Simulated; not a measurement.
## SiH₅ClO: nudged elastic band

System: SiH₅ClO.
Method: RKS B3LYP-D4/def2-SVP.

One setting was made poor on purpose. It belongs to a series of runs on one base structure; here: band between the two ends. Figures and captions count atoms from 1; the log counts them from 0 in places.

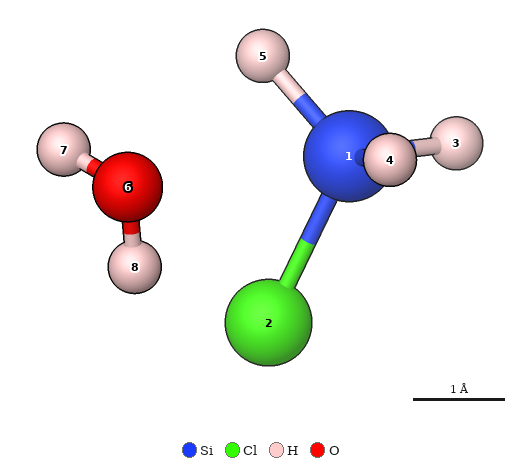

The starting structure (ball-and-stick view, seen at a tilt; atoms are numbered from 1 in the order of the input).

Input file
```yaml
crystal:
  periodic: [false, false, false]
  atoms:
    - { symbol: Si, position_ang: [0.360141, 0.040576, -0.06094] }
    - { symbol: Cl, position_ang: [0.309289, -0.140777, 2.03053] }
    - { symbol: H, position_ang: [1.803486, 0.04685, -0.427676] }
    - { symbol: H, position_ang: [-0.264369, 1.319975, -0.468305] }
    - { symbol: H, position_ang: [-0.287259, -1.144055, -0.675021] }
    - { symbol: O, position_ang: [-2.603072, 0.030072, 0.745739] }
    - { symbol: H, position_ang: [-2.816344, -0.913741, 0.722542] }
    - { symbol: H, position_ang: [-2.158873, 0.1314, 1.600831] }
basis:
  gaussian: { orbitals: def2-SVP }
hamiltonian:
  xc: b3lyp
  dispersion: d4
neb:
  order_check: false
  images: 5
  f_tol: 0.5
  max_iterations: 60
  final_atoms:
    - { symbol: Si, position_ang: [-0.29269369, -0.09779359, -0.50508278] }
    - { symbol: Cl, position_ang: [-0.71149958, 0.83899922, 3.19378368] }
    - { symbol: H, position_ang: [0.89416372, -0.89513096, -0.08544415] }
    - { symbol: H, position_ang: [-0.02817711, 1.35453341, -0.3794002] }
    - { symbol: H, position_ang: [-0.6331045, -0.4501864, -1.91442392] }
    - { symbol: O, position_ang: [-1.61927236, -0.40147444, 0.4990813] }
    - { symbol: H, position_ang: [-1.96708283, -1.30239235, 0.51662146] }
    - { symbol: H, position_ang: [-1.29933465, 0.3237451, 2.14256461] }
  initial_path:
    images:
      - { positions_ang: [[0.360141, 0.040576, -0.06094], [0.309289, -0.140777, 2.03053], [1.803486, 0.04685, -0.427676], [-0.264369, 1.319975, -0.468305], [-0.287259, -1.144055, -0.675021], [-2.603072, 0.030072, 0.745739], [-2.816344, -0.913741, 0.722542], [-2.158873, 0.1314, 1.600831]] }
      - { positions_ang: [[0.24198781, 0.02880707, -0.03715337], [0.19599863, -0.09251055, 2.18373814], [1.66546013, 0.03635087, -0.43698118], [-0.40402598, 1.2773062, -0.4739739], [-0.41360472, -1.15962675, -0.61210085], [-2.36278079, 0.01722384, 0.69954984], [-2.68235208, -0.82308217, 0.49093117], [-1.897684, 0.0858315, 1.65369014]] }
      - { positions_ang: [[0.12383461, 0.01703814, -0.01336675], [0.08270827, -0.04424411, 2.33694628], [1.52743427, 0.02585174, -0.44628636], [-0.54368297, 1.2346374, -0.47964279], [-0.53995044, -1.1751985, -0.54918069], [-2.12248958, 0.00437568, 0.65336069], [-2.54836016, -0.73242334, 0.25932034], [-1.63649501, 0.04026299, 1.70654929]] }
      - { positions_ang: [[0.00568142, 0.00526921, 0.01041988], [-0.0305821, 0.00402234, 2.49015442], [1.3894084, 0.01535262, -0.45559154], [-0.68333995, 1.1919686, -0.48531169], [-0.66629616, -1.19077025, -0.48626054], [-1.88219837, -0.00847248, 0.60717153], [-2.41436823, -0.64176452, 0.02770951], [-1.37530601, -0.00530551, 1.75940843]] }
      - { positions_ang: [[-0.09377695, -0.02908506, -0.16141434], [-0.25755459, 0.28234796, 2.7246975], [1.22432684, -0.28814191, -0.33220908], [-0.46495234, 1.24615687, -0.45000786], [-0.65523227, -0.94390897, -0.962315], [-1.79455637, -0.13947314, 0.57114146], [-2.2652731, -0.86197379, 0.19068016], [-1.34998222, 0.10437803, 1.88712716]] }
      - { positions_ang: [[-0.19323532, -0.06343933, -0.33324856], [-0.48452709, 0.56067359, 2.95924059], [1.05924528, -0.59163644, -0.20882661], [-0.24656472, 1.30034514, -0.41470403], [-0.64416839, -0.69704768, -1.43836946], [-1.70691436, -0.27047379, 0.53511138], [-2.11617797, -1.08218307, 0.35365081], [-1.32465844, 0.21406156, 2.01484588]] }
      - { positions_ang: [[-0.29269369, -0.09779359, -0.50508278], [-0.71149958, 0.83899922, 3.19378368], [0.89416372, -0.89513096, -0.08544415], [-0.02817711, 1.35453341, -0.3794002], [-0.6331045, -0.4501864, -1.91442392], [-1.61927236, -0.40147444, 0.4990813], [-1.96708283, -1.30239235, 0.51662146], [-1.29933465, 0.3237451, 2.14256461]] }
```

Machine: 1 thread of Arm Neoverse V1, 24 GiB of memory available, shared host.

Launch command:
```bash
dft run input.yaml --threads 1 --pin off --max-ram 2048MiB --backend cpu --events-out ev --progress --plain --runs-dir out
```

Output
```
Engine: dft, aarch64-unknown-linux-gnu
Functional definition: B3LYP
  parameter a0 = 0.2
  parameter ax = 0.72
  parameter ac = 0.81
  exchange = (1 - a0 - ax)*slater_x + ax*b88_x + a0*exact_x
  correlation = (1 - ac)*vwn_rpa_c + ac*lyp_c
769 factors; integrals over basis functions are off by at most 2.2e-4 eV
mean field evaluation 1: about -22518.7931 eV, gradient 4.8e1 eV
mean field evaluation 2: about -22513.0573 eV, gradient 7.3e1 eV
mean field evaluation 4: about -22522.7536 eV, gradient 1.0e0 eV
mean field evaluation 8: about -22522.7556 eV, gradient 1.5e-2 eV
mean field -22522.75562305 eV, -827.6960026751 hartree, gradient 9.8e-6 eV, S^2 0.000000; 0 other end points of the search recorded, 0 dependent functions left out
the calculation of the forces begins
reference -22522.75584959 eV, -827.6960110002 hartree; 22, 22 occupied and 53, 53 virtual orbitals, 769 factors
771 factors; integrals over basis functions are off by at most 9.5e-4 eV
mean field evaluation 16: about -22511.7341 eV, gradient 7.8e1 eV
mean field -22522.77600542 eV, -827.6967517131 hartree, gradient 3.1e-5 eV, S^2 0.000000; 0 other end points of the search recorded, 0 dependent functions left out
[... from here on the field's lines of each further geometry are left out, up to the last ...]
NEB iter   1: max|band force component| = 3.744e0 eV/Å  barrier→ = 2.9000 eV  barrier← = 2.9026 eV  Δτ_max = 0.2000 Å  (164 SCF iters)
NEB iter   2: max|band force component| = 2.117e0 eV/Å  barrier→ = 1.6949 eV  barrier← = 1.6975 eV  Δτ_max = 0.2000 Å  (133 SCF iters)
NEB iter   3: max|band force component| = 2.933e0 eV/Å  barrier→ = 1.3577 eV  barrier← = 1.3604 eV  Δτ_max = 0.1017 Å  (132 SCF iters)
NEB iter   4: max|band force component| = 8.800e-1 eV/Å  barrier→ = 1.2794 eV  barrier← = 1.2821 eV  Δτ_max = 0.1983 Å  (126 SCF iters)
NEB iter   5: max|band force component| = 9.005e-1 eV/Å  barrier→ = 1.1541 eV  barrier← = 1.1567 eV  Δτ_max = 0.0986 Å  (124 SCF iters)
NEB iter   6: max|band force component| = 9.765e-1 eV/Å  barrier→ = 1.0109 eV  barrier← = 1.0135 eV  Δτ_max = 0.0498 Å  (120 SCF iters)
NEB iter   7: max|band force component| = 7.790e-1 eV/Å  barrier→ = 0.9014 eV  barrier← = 0.9040 eV  Δτ_max = 0.0502 Å  (114 SCF iters)
NEB iter   8: max|band force component| = 6.105e-1 eV/Å  barrier→ = 0.8927 eV  barrier← = 0.8953 eV  Δτ_max = 0.0502 Å  (115 SCF iters)
the calculation of the forces begins
reference -22522.76323667 eV, -827.6962824705 hartree; 22, 22 occupied and 53, 53 virtual orbitals, 771 factors
769 factors; integrals over basis functions are off by at most 9.9e-4 eV
mean field evaluation 416: about -22521.8535 eV, gradient 2.3e-3 eV
mean field -22521.85347275 eV, -827.6628492630 hartree, gradient 6.8e-5 eV, S^2 0.000000; 1 other end points of the search recorded, 0 dependent functions left out
the calculation of the forces begins
reference -22521.85369827 eV, -827.6628575508 hartree; 22, 22 occupied and 53, 53 virtual orbitals, 769 factors
NEB iter   9: max|band force component| = 4.333e-1 eV/Å  barrier→ = 0.8841 eV  barrier← = 0.8867 eV  CI = image 2  Δτ_max = 0.0000 Å  (231 SCF iters)
```

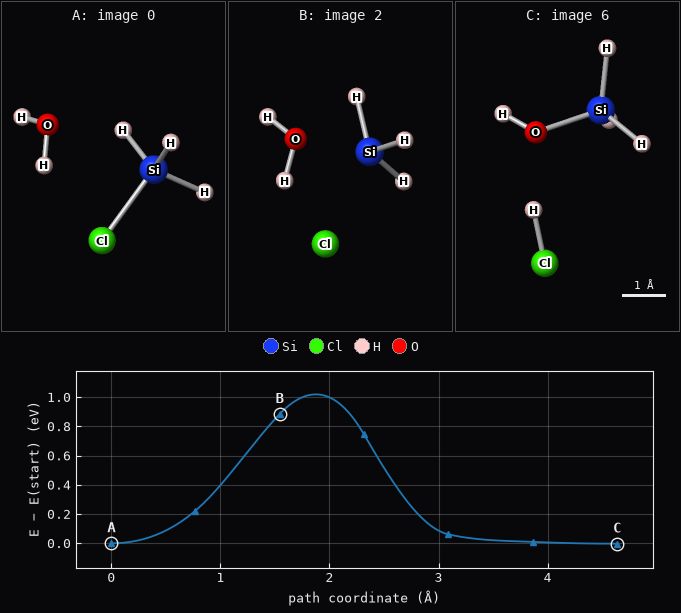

Images of the last band (counted from 0; ball-and-stick, seen at a tilt) above the energy along the path; the line is a cubic interpolation that uses the forces. The highest image is number 2, 0.884 eV above the start and 0.887 eV above the end (the climbing image); the end lies 0.003 eV below the start. The path is 4.64 Å long. The band converged in 9 iterations.

```
Total energy: -22522.08136456 eV, -827.6712241324 hartree
Atom 0 at    -0.120771     0.043385    -0.075413 Å, force     0.259805     0.029513     0.323721 eV/Å
Atom 1 at     0.099993     0.231616     2.329287 Å, force     0.205616    -0.008902    -0.401190 eV/Å
Atom 2 at     1.327080    -0.271781    -0.030181 Å, force     0.194801     0.007853    -0.159030 eV/Å
Atom 3 at    -0.339790     1.404662    -0.615996 Å, force     0.017560     0.029770     0.108606 eV/Å
Atom 4 at    -0.602196    -0.979859    -1.076243 Å, force    -0.039120    -0.004874     0.213958 eV/Å
Atom 5 at    -1.964474    -0.093661     0.704278 Å, force    -0.223751     0.010640     0.116495 eV/Å
Atom 6 at    -2.407304    -0.946437     0.568082 Å, force    -0.002307    -0.020993     0.013124 eV/Å
Atom 7 at    -1.649539    -0.017624     1.663887 Å, force    -0.412605    -0.043008    -0.215685 eV/Å
Dipole moment:    -0.595485    -0.344897    -0.241282 e Å
this run last wrote the band of iteration 9 to [file]
```

The last band as extended XYZ (Å, eV, eV/Å)
```
8
Properties=species:S:1:pos:R:3:forces:R:3 image=0 energy=-22522.96519
Si    0.3601    0.0406   -0.0609   -0.0056   0.0079  -0.0198
Cl    0.3093   -0.1408    2.0305    0.0093  -0.0030   0.0115
H     1.8035    0.0469   -0.4277   -0.0061   0.0000   0.0042
H    -0.2644    1.3200   -0.4683    0.0015  -0.0113   0.0076
H    -0.2873   -1.1441   -0.6750    0.0034   0.0006   0.0011
O    -2.6031    0.0301    0.7457   -0.0103  -0.0284  -0.0069
H    -2.8163   -0.9137    0.7225    0.0060   0.0218  -0.0057
H    -2.1589    0.1314    1.6008    0.0018   0.0123   0.0080
8
Properties=species:S:1:pos:R:3:forces:R:3 image=1 energy=-22522.74203
Si    0.1232    0.0618   -0.0267    0.2241   0.0149   0.0408
Cl    0.2069    0.0502    2.1201    0.0851  -0.1318  -0.2039
H     1.5726   -0.1429   -0.2537    0.2262   0.1188  -0.2083
H    -0.2956    1.3904   -0.5330    0.0277  -0.0211   0.0732
H    -0.5250   -1.0564   -0.7721    0.0571  -0.0515   0.2719
O    -2.2867   -0.0077    0.7253   -0.2745   0.0858   0.0498
H    -2.5181   -0.9348    0.5742   -0.0813  -0.0205   0.0376
H    -1.9342    0.0097    1.6336   -0.2645   0.0054  -0.0610
8
Properties=species:S:1:pos:R:3:forces:R:3 image=2 energy=-22522.08114
Si   -0.1208    0.0434   -0.0754    0.2598   0.0295   0.3237
Cl    0.1000    0.2316    2.3293    0.2056  -0.0089  -0.4012
H     1.3271   -0.2718   -0.0302    0.1948   0.0079  -0.1590
H    -0.3398    1.4047   -0.6160    0.0176   0.0298   0.1086
H    -0.6022   -0.9799   -1.0762   -0.0391  -0.0049   0.2140
O    -1.9645   -0.0937    0.7043   -0.2238   0.0106   0.1165
H    -2.4073   -0.9464    0.5681   -0.0023  -0.0210   0.0131
H    -1.6495   -0.0176    1.6639   -0.4126  -0.0430  -0.2157
8
Properties=species:S:1:pos:R:3:forces:R:3 image=3 energy=-22522.21710
Si   -0.3002    0.0188   -0.2944   -0.3462  -0.0988  -0.1545
Cl   -0.0798    0.2331    2.6644   -0.2087   0.1362   0.4841
H     1.1076   -0.2453    0.1064   -0.3158  -0.1936   0.2716
H    -0.3751    1.4140   -0.7391   -0.0497   0.2365  -0.1820
H    -0.6201   -1.0030   -1.3009   -0.0388  -0.1163  -0.5590
O    -1.7909   -0.1454    0.6525    0.2737   0.0362  -0.3871
H    -2.3477   -0.9259    0.5281    0.0967  -0.1391  -0.1468
H    -1.2506    0.0240    1.8507    0.5888   0.1388   0.6736
8
Properties=species:S:1:pos:R:3:forces:R:3 image=4 energy=-22522.90388
Si   -0.3584   -0.0003   -0.4651   -0.0708  -0.0104  -0.0257
Cl   -0.2144    0.2577    3.1194    0.0064   0.0409   0.1761
H     0.9062   -0.2954    0.2495   -0.0217  -0.0475   0.0475
H    -0.3392    1.4007   -0.9484    0.0010   0.0356  -0.0655
H    -0.5329   -0.9655   -1.5816   -0.0009  -0.0040  -0.1453
O    -1.6999   -0.1773    0.5589    0.0261  -0.0097  -0.0374
H    -2.3238   -0.8878    0.3671    0.0272  -0.0153  -0.0170
H    -1.0944    0.0382    2.1680    0.0328   0.0103   0.0673
8
Properties=species:S:1:pos:R:3:forces:R:3 image=5 energy=-22522.95552
Si   -0.3261   -0.0445   -0.5109    0.0057  -0.0069  -0.0071
Cl   -0.4922    0.5291    3.2571   -0.0006   0.0097   0.0093
H     0.9101   -0.6004    0.1036   -0.0009  -0.0136  -0.0050
H    -0.1945    1.4191   -0.7075    0.0041   0.0042   0.0103
H    -0.5734   -0.7306   -1.8124   -0.0045   0.0106  -0.0109
O    -1.6679   -0.2725    0.4934   -0.0087   0.0060   0.0155
H    -2.1212   -1.1233    0.4414    0.0144  -0.0141   0.0053
H    -1.1918    0.1933    2.2029   -0.0097   0.0042  -0.0175
8
Properties=species:S:1:pos:R:3:forces:R:3 image=6 energy=-22522.96784
Si   -0.2927   -0.0978   -0.5051   -0.0103  -0.0076  -0.0076
Cl   -0.7115    0.8390    3.1938   -0.0041  -0.0010  -0.0059
H     0.8942   -0.8951   -0.0854    0.0013   0.0023   0.0021
H    -0.0282    1.3545   -0.3794    0.0006  -0.0003   0.0008
H    -0.6331   -0.4502   -1.9144    0.0009   0.0039   0.0082
O    -1.6193   -0.4015    0.4991    0.0124   0.0030  -0.0102
H    -1.9671   -1.3024    0.5166   -0.0033   0.0016   0.0048
H    -1.2993    0.3237    2.1426    0.0026  -0.0019   0.0077
```

Results in brief

| quantity | value |
| --- | --- |
| outcome | converged |
| highest image above the start | 0.884 eV |
| highest image above the end | 0.887 eV |
| wall time | 1.9 min |
| peak memory | 0.17 GiB |

Notes

A deliberately poor setting: loose force. Whether the highest image is a saddle point, and of what order, was not checked.
